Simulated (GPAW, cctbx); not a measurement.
# quartz SiO2: deformation density and structure factors from DFT

Aim: compute the bonding part of the density of quartz SiO2, find which reflections carry it, and see how it biases an ordinary refinement.

The start was typed in with rough parameters and relaxed. All numbers below are calculated.

## Step 1: Find the equilibrium geometry

The density hangs on the geometry, so cell and atoms are relaxed first, with the symmetry held. The cutoff is set higher than for the density because stress converges slowly with plane waves.

Settings: GPAW 26.7.0, PBE, 900 eV, 5×5×4 k-points (along the axes of the calculation cell), Fermi–Dirac width 0.05 eV, BFGS to 0.03 eV/Å.

```text
cell
1.0
     4.950000000    0.000000000    0.000000000
    -2.475000000    4.286825749    0.000000000
     0.000000000    0.000000000    5.450000000
Si O
3 6
Direct
0.470000000 0.000000000 0.333333333
0.000000000 0.470000000 0.666666667
0.530000000 0.530000000 0.000000000
0.415000000 0.267000000 0.213000000
0.733000000 0.148000000 0.546333333
0.852000000 0.585000000 0.879666667
0.267000000 0.415000000 0.787000000
0.148000000 0.733000000 0.453666667
0.585000000 0.852000000 0.120333333
```

```console
$ OMP_NUM_THREADS=1 mpirun -n 4 gpaw python run.py > gpaw.log
```

```text
BFGS:    0      -71.635041        0.576835
BFGS:    1      -71.664483        0.485225
BFGS:    2      -71.720238        0.098193
BFGS:    3      -71.721296        0.094028
...
BFGS:   13      -71.733664        0.105664
BFGS:   14      -71.735010        0.059482
BFGS:   15      -71.735538        0.014252
cell  5.0258 5.0258 5.5263  90.00 90.00 120.00
volume 120.885 A^3, largest force 0.013 eV/A, largest stress 0.11 GPa
```

After 15 steps the volume has changed by +4.5 % and the energy by -0.100 eV; the largest stress left is 0.11 GPa. It took 9.2 min on 4 cores of Arm Neoverse V1 (shared host), peak memory 1.5 GiB.

Relaxed structure: P3_121 (no. 152), a = 5.0258 Å, b = 5.0258 Å, c = 5.5263 Å, α = 90.00°, β = 90.00°, γ = 120.00°.

| atom | mult. | x | y | z |
| --- | --- | --- | --- | --- |
| Si1 | 3 | 0.4739 | 0 | 1/3 |
| O1 | 6 | 0.4130 | 0.2608 | 0.2098 |

## Step 2: Density and charge transfer

X-rays see the whole electron density, so the PAW density is rebuilt with its core regions. Subtracting spherical free atoms from the same code cancels the cores and leaves the deformation density Δρ, the part due to bonding.

Settings: PBE, 550 eV, 4×4×4 k-points, Fermi–Dirac width 0.05 eV; primitive cell of 9 atoms.

```console
$ OMP_NUM_THREADS=1 mpirun -n 4 gpaw python run.py > gpaw.log
```

```text
|iter:   1|       0s |  -78.430594 | +0.03 |       |
|iter:   2|       1s |  -76.414833 | -1.57 | -0.69 |
|iter:   3|       3s |  -70.393739 | -0.68 | -0.74 |
...
|iter:   7|       8s |  -70.546841c| -6.18 | -3.23 |
|iter:   8|      10s |  -70.546842c| -6.97 | -4.02c|
|iter:   9|      11s |  -70.546842c| -7.62c| -4.48c|
```

```text
grid (56, 56, 60)  electrons 90.000  moved by bonding 2.878 e
deformation density beyond 0.5 A of the nuclei: max 0.384, min -0.199 e/A^3
atom        x       y       z   Voronoi charge  moment
Si1    0.4740  0.0000  0.3333      0.490       0.00
Si2    0.0000  0.4740  0.6667      0.490       0.00
Si3    0.5260  0.5260  0.0000      0.490       0.00
O 4    0.4130  0.2608  0.2098     -0.245       0.00
O 5    0.7392  0.1523  0.5431     -0.245       0.00
O 6    0.8477  0.5870  0.8764     -0.245       0.00
O 7    0.2608  0.4130  0.7902     -0.245       0.00
O 8    0.1523  0.7392  0.4569     -0.245       0.00
O 9    0.5870  0.8477  0.1236     -0.245       0.00
mean inner potential of superposed free atoms 11.815 V
total magnetic moment 0.000 muB
```

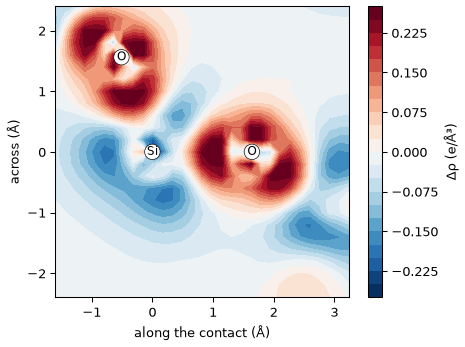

Deformation density in a plane through the shortest contact of the Si atom at the origin; red gains electrons, blue loses them.

O gains most (-0.25 e) and Si loses most (+0.49 e), as electronegativity suggests. Such charges fall far short of formal ones, since overlapping free atoms already put density on their neighbours. Along the shortest contact from the Si atom at the map's origin, Si–O at 1.64 Å, Δρ is +0.26 e/Å³ at the midpoint and highest, +0.37, 1.00 Å from Si (points within 0.5 Å of a nucleus left out): the build-up leans to one atom, as in a polar bond or on the flank of an anion. At the midpoints of other shortest contacts it is -0.12 (O–O, 2.65 Å) and +0.09 (Si–Si, 3.12 Å) e/Å³. Point values carry grid noise of about 0.01 e/Å³. The run needed 9 iterations, 18 s.

## Step 3: Structure factors

The Fourier components of Δρ, added to those of the free atoms, give the static X-ray structure factors; the Mott–Bethe relation turns them into the Fourier components V of the potential that fast electrons feel.

```text
static structure factors of the conventional cell: F in electrons, V (Mott-Bethe) in volts
   h  k  l      d  |F| table  |F| free   |F| DFT   change   |V| free  |V| DFT  change %
   1  0  0  4.3525    16.260    16.263    16.266    0.004     2.080    2.078     -0.1
   1  0  1  3.4193    39.682    39.660    40.187    0.527     4.659    4.426     -5.0
   1  0 -1  3.4193    27.507    27.504    27.785    0.281     3.265    3.140     -3.8
   1  1  0  2.5129    17.892    17.834    18.357    0.523     1.850    1.739     -6.0
   1  0  2  2.3328     6.630     6.462     7.906    1.444     0.699    0.401    -42.6
   1  0 -2  2.3328    17.403    17.460    17.049   -0.410     1.737    1.821      4.9
   1  1  1  2.2875     8.813     8.800     9.107    0.306     0.881    0.847     -3.9
   2  0  0  2.1762    17.619    17.698    17.263   -0.435     1.606    1.684      4.9
   2  0  1  2.0249     9.006     8.983     9.417    0.434     0.858    0.790     -7.9
   2  0 -1  2.0249    14.022    13.913    15.119    1.206     1.492    1.304    -12.6
   1  1  2  1.8591    26.395    26.348    27.008    0.660     2.356    2.270     -3.7
   0  0  3  1.8421     7.203     7.279     6.541   -0.738     0.219    0.314     43.3
   2  0  2  1.7097    19.481    19.429    20.253    0.824     1.842    1.750     -5.0
   2  0 -2  1.7097     7.359     7.345     7.277   -0.068     0.638    0.646      1.2
```

The largest X-ray change is +1.44 e on 102, 22.3 % of |F|. For electrons V goes as (Z − F)/g², so a change of F counts against Z − F, which is small at low angle and wherever the atoms' terms cancel: |V| of 003 moves by +43.3 % (0.22 to 0.31 V) against -10.1 % in |F|. The last three rows still change by up to 0.82 e; the table stops while the angles are still low. The tabulated Hartree–Fock atoms differ from the free DFT atoms by up to 0.17 e, so the choice of reference atom matters too.

## Step 4: The functional ladder

The same geometry is run with other functionals, to see whether the bonding signal is larger than the spread between approximations. Free atoms are LDA for LDA and PBE otherwise; meta-GGAs and hybrids keep PBE cores. Any other changed setting is in the row's label.

```
                 run  ΔF 102 (e)  ΔF 2 0 -1 (e)  ΔF 003 (e)  q(O) (e)  moved (e)   time
                 PBE      +1.444         +1.206      -0.738    -0.245      2.878   18 s
                 LDA      +1.386         +1.163      -0.727    -0.239      2.758   18 s
                RPBE      +1.484         +1.232      -0.755    -0.250      2.955   19 s
              r2SCAN      +1.558         +1.282      -0.807    -0.275      3.082   41 s
          PBE 300 eV      +1.117         +0.883      -0.376    -0.228      3.372   11 s
          PBE 750 eV      +1.449         +1.211      -0.745    -0.246      2.860   23 s
           PBE 2×2×2      +1.445         +1.205      -0.739    -0.245      2.879  8.9 s
PBE 150 eV (unsound)      -0.956         -1.106      +1.736    -0.155      7.157  5.8 s
```

At the base's settings ΔF(102) spans +1.386 to +1.558 e, a spread of 12 % of the PBE value; over the three listed reflections the spread is at most 12 %, so sign and size hold across the functionals. The run marked unsound (cutoff far too low) misses ΔF(102) by 2.400 e. Times are from shared hosts.

## Step 5: Refining ordinary atoms against data with bonding

Routine crystallography fits spherical atoms. To see the bias, intensities are simulated from tabulated atoms plus the DFT change ΔF, so that bonding alone can misfit (4008 reflections of the full sphere, merged to the counts below, to 0.5 Å, 1.5 % proportional noise plus counting noise, assumed isotropic U as listed, Δρ smeared by the mean U) and refined with cctbx over different ranges.

```
                    range  data      R1  GooF  U Si1 (true 0.0103)  U O1 (true 0.0119)  largest shift (Å)  Δρ max, min (e/Å³)
                 all data   675  0.0104  2.12               0.0105              0.0120             0.0009         0.24, -0.15
 low resolution, d > 0.84   143  0.0130  4.11               0.0110              0.0126             0.0013         0.17, -0.14
     high order, d < 0.75   470  0.0090  1.04               0.0104              0.0119             0.0008         0.07, -0.08
occupancies free, d > 0.7   250  0.0099  2.51               0.0100              0.0136             0.0015         0.17, -0.12
```

With all data GooF is 2.12, so the misfit of spherical atoms stands above the noise; the top residual peak lies 0.67 Å from O and 0.99 Å from Si, between them. No U is off by more than 3 s.u. at low resolution. With Si1 held at 1 and the scale free, the other occupancies refine to O1 1.048(0.004), on sites that are all full: they absorb part of the misfit, and only ratios to the fixed site mean anything.

## Step 6: Answer

Bonding moves 2.88 e in the primitive cell of quartz SiO2 and changes the structure factors of the conventional cell in the table above by at most 1.44 e (102, 22.3 %). The shortest bond, Si–O, has Δρ = +0.26 e/Å³ at its midpoint, on a slope that rises towards one atom. At the base's settings ΔF(102) spans +1.386 to +1.558 e, a spread of 12 % of the PBE value; over the three listed reflections the spread is at most 12 %, so sign and size hold across the functionals. With all data GooF is 2.12, so the misfit of spherical atoms stands above the noise. Limits: static density, frozen cores, no spin–orbit coupling.

[Outputs are excerpts: Python notices, other lines and further rows are left out; steps that failed or that the build refused (PBEsol, TPSS) are not shown.]

[Logs are printed without paths, hosts, clocks, repeated set-up lines and the standing remarks that a program may print on its own settings, such as how far it seeks lower states.]
